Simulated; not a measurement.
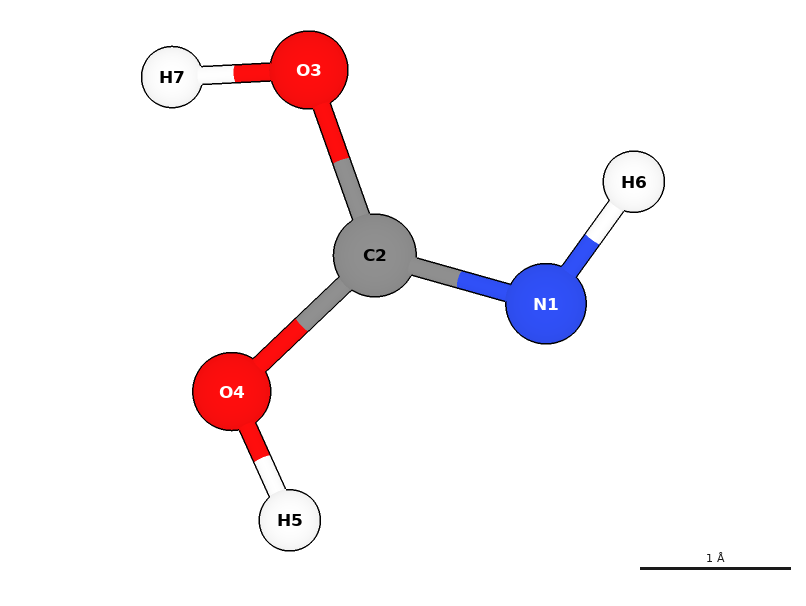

Computed geometry: PBE0-D4/def2-TZVP optimisation.

How are the neighbours of atom 3 arranged?

Answer. O3 has 2 neighbours (C2 at 1.34, H7 at 0.96 Å); the arrangement is bent.

How are the neighbours of atom 2 arranged?

Answer. C2 has 3 neighbours (N1 at 1.26, O3 at 1.34, O4 at 1.34 Å); the arrangement is trigonal planar.

Describe the coordination of atom 4.

Answer. O4 has 2 neighbours (C2 at 1.34, H5 at 0.96 Å); the arrangement is bent.

How are the neighbours of atom 1 arranged?

Answer. N1 has 2 neighbours (C2 at 1.26, H6 at 1.01 Å); the arrangement is bent.

Cost: the PBE0-D4/def2-TZVP relaxation behind this (7 atoms in its input) took 8 s of wall time on 4 threads of Arm Neoverse V1. The host was shared with other jobs. The program was a development build.
